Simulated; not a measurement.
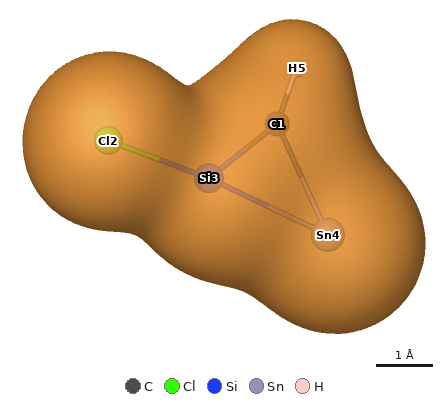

CHClSiSn (SMILES Cl[Si]1=[Sn]=[CH]1). Isosurface of the electron density at 0.05 e/Å³ (orange), seen at a tilt.

Geometry: PBE-D3(BJ)/def2-SVP; core potentials replace the inner electrons of Sn.

Method: isolated molecule in a Gaussian basis; Kohn-Sham density functional theory, functional PBE0.

```xyz
5

C     0.1000   -0.2232   -0.6466
Cl    0.0322   -1.0666    2.6839
Si   -0.4726   -1.2370    0.6574
Sn   -1.2079   -1.6075   -1.7501
H     0.7201    0.6274   -0.9748
```

Q: What does this surface tell about the bonding?

A: At this value the surface is in one piece. It bridges the sampled C–Si (1.75 Å), Si–Cl (2.10 Å), C–Sn (2.20 Å) and Si–Sn (2.54 Å) contacts, where the density stays above the isovalue. On the grid the lowest density along these lines, outside the cores, is 0.93 e/Å³ (C–Si, 1.75 Å), 0.62 e/Å³ (Si–Cl, 2.10 Å), 0.62 e/Å³ (C–Sn, 2.20 Å) and 0.37 e/Å³ (Si–Sn, 2.54 Å).

Cost: the run behind this (5 atoms in its input) took 5.1 s of wall time on 2 threads of Intel Xeon 6975P-C (Granite Rapids). The host was shared, so the time is rough. The program was a development build.
